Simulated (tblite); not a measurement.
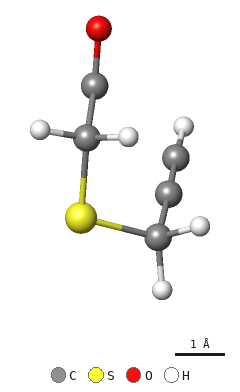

Starting structure of C$_{5}$H$_{5}$OS (multiplicity 2). Style: ball-and-stick. Shown from a free direction.

The calculation used GFN2-xTB geometry optimisation, gas phase (tblite 0.8.0).

```xyz
12

C    -1.7892    1.5100    0.5548
C    -1.5707    0.4210    0.0347
C    -1.2890   -0.8963   -0.5528
S     0.2356   -1.5640    0.1468
C     1.6062   -0.5454   -0.3895
C     1.5364    0.8350    0.1665
O     2.4330    1.6318   -0.1288
H    -1.9981    2.4659    0.9849
H    -2.1642   -1.5876   -0.4394
H    -1.1730   -0.6881   -1.6453
H     2.5378   -1.0538   -0.0218
H     1.6365   -0.5293   -1.5183
```

> What does the optimiser find from here?

Over 85 geometry steps the energy falls by 0.537 eV. The atom that moves furthest after the best rigid fit is O7 (0.76 Å). Largest moves by element: O 0.76 Å, H 0.51 Å, C 0.37 Å, S 0.20 Å. Some distances before and after: C6–O7 1.235 → 1.191 Å, C5–H12 1.129 → 1.097 Å, C2–C3 1.470 → 1.437 Å, C3–S4 1.805 → 1.838 Å. Bond angles that change, for instance: C5–C6–O7 118.3° → 130.2°, C3–S4–C5 108.7° → 98.0°, S4–C3–H9 113.1° → 105.6°. Among other motions, groups turn about C5–C6 by about 25°.

Final geometry:

```xyz
12

C    -1.4221    1.4919    0.5213
C    -1.3783    0.4256   -0.0242
C    -1.2345   -0.8723   -0.6242
S     0.2026   -1.7534    0.1072
C     1.4968   -0.5614   -0.3594
C     1.3204    0.7814    0.2487
O     1.7067    1.8470   -0.1169
H    -1.4868    2.4346    0.9765
H    -2.0998   -1.5025   -0.4176
H    -1.0761   -0.7987   -1.7025
H     2.4253   -0.9769    0.0368
H     1.5470   -0.5160   -1.4538
```

The end point in the same view:

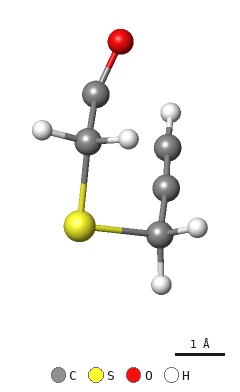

The GFN2-xTB geometry optimisation behind this (12 atoms in its input) took 0.37 s on one thread of Arm Neoverse V2, with a peak memory of 0.18 GiB. The host was shared, so the time is rough.
